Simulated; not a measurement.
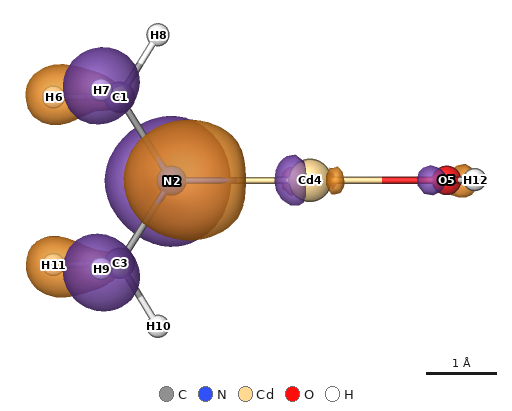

C2H7CdNO (SMILES C[N](C)[Cd][OH]). One frontier orbital at ±0.15 Å⁻³ᐟ² (orange and purple are the two phases), seen across its widest extent.

Geometry: PBE0-D4/def2-TZVP; core potentials replace the inner electrons of Cd.

These are results of RKS PBE0-D4/def2-TZVPP, not measurements.

Input

```
crystal:
  periodic: [false, false, false]
  atoms:
    - {symbol: C, position_ang: [0.389802, 1.196289, 0.909365]}
    - {symbol: N, position_ang: [-0.326307, 0.125780, 0.263611]}
    - {symbol: C, position_ang: [-0.358169, -1.058725, 1.083211]}
    - {symbol: Cd, position_ang: [-0.223816, -0.061120, -1.723262]}
    - {symbol: O, position_ang: [-0.398817, -0.153180, -3.676722]}
    - {symbol: H, position_ang: [-0.087021, 1.440396, 1.871453]}
    - {symbol: H, position_ang: [1.445137, 0.960226, 1.132133]}
    - {symbol: H, position_ang: [0.373530, 2.106544, 0.304133]}
    - {symbol: H, position_ang: [0.639624, -1.468287, 1.319325]}
    - {symbol: H, position_ang: [-0.940086, -1.853739, 0.609441]}
    - {symbol: H, position_ang: [-0.841963, -0.835724, 2.046938]}
    - {symbol: H, position_ang: [0.405086, -0.453561, -4.105826]}
basis:
  gaussian: {orbitals: def2-TZVPP}
hamiltonian: {xc: pbe0, dispersion: d4}
output: {orbitals: {seedname: orbitals}}
```

Run with:

```sh
dft run in.yaml --threads 2 --pin off --events-out ev --progress --plain --max-ram 32768MiB --backend cuda --devices 0, --max-vram 18GiB
```

Question: Which orbital is it: HOMO or LUMO?

Answer: The HOMO, at −5.82 eV. It lies mainly on N2 (about 55 %), Cd4 (about 10 %), C1 (about 10 %) and C3 (about 10 %).
